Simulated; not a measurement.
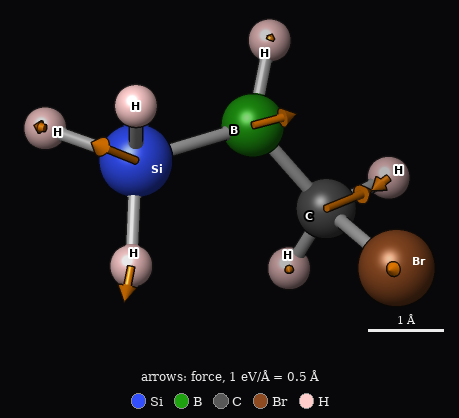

Starting geometry of CH$_{6}$BBrSi (coarse preliminary run) with the computed forces as orange arrows. Style: ball-and-stick. Shown at a tilt.

The start comes from a force field.

All numbers below come from RKS PBE-D4/def2-SVP. Set-up: force threshold 0.03 eV/Å; at most 200 steps.

> Is this structure relaxed? If not, where do the atoms go?

It isn't relaxed: the largest force vector, on Si atoms, is 1.97 eV/Å. The final displacements have little in common with the starting forces (cosine between the two patterns 0.20). The energy falls by 13.4 kcal/mol in 8 accepted moves (9 points after the start). The largest force component goes from 1.8 to 0.017 eV/Å. The line search rejected the trial step at point 5 of the run, counted from 0. The Br atom moves most after the best rigid fit: 0.68 Å. By element the largest moves are Br 0.68 Å, H 0.48 Å, C 0.27 Å, B 0.18 Å, Si 0.06 Å. Near-neighbour distances that change, for instance: B–Br 2.922 → 2.298 Å, Br–Si 3.796 → 3.519 Å, B–Si 1.893 → 2.021 Å, Br–C 1.947 → 2.011 Å. Among the angles between lasting bonds that change: B–C–Br 112.3° → 78.8°, B–C–H 111.6° → 121.0°, B–C–H 112.7° → 121.6°.

A run of the calculation behind this (10 atoms in its input) took 13 s of wall time on 4 threads of Arm Neoverse V2. Command: `dft run in.yaml --threads 4 --pin off --events-out ev --progress --plain --max-ram 10444MiB`. The host was shared, and the program was a development build.
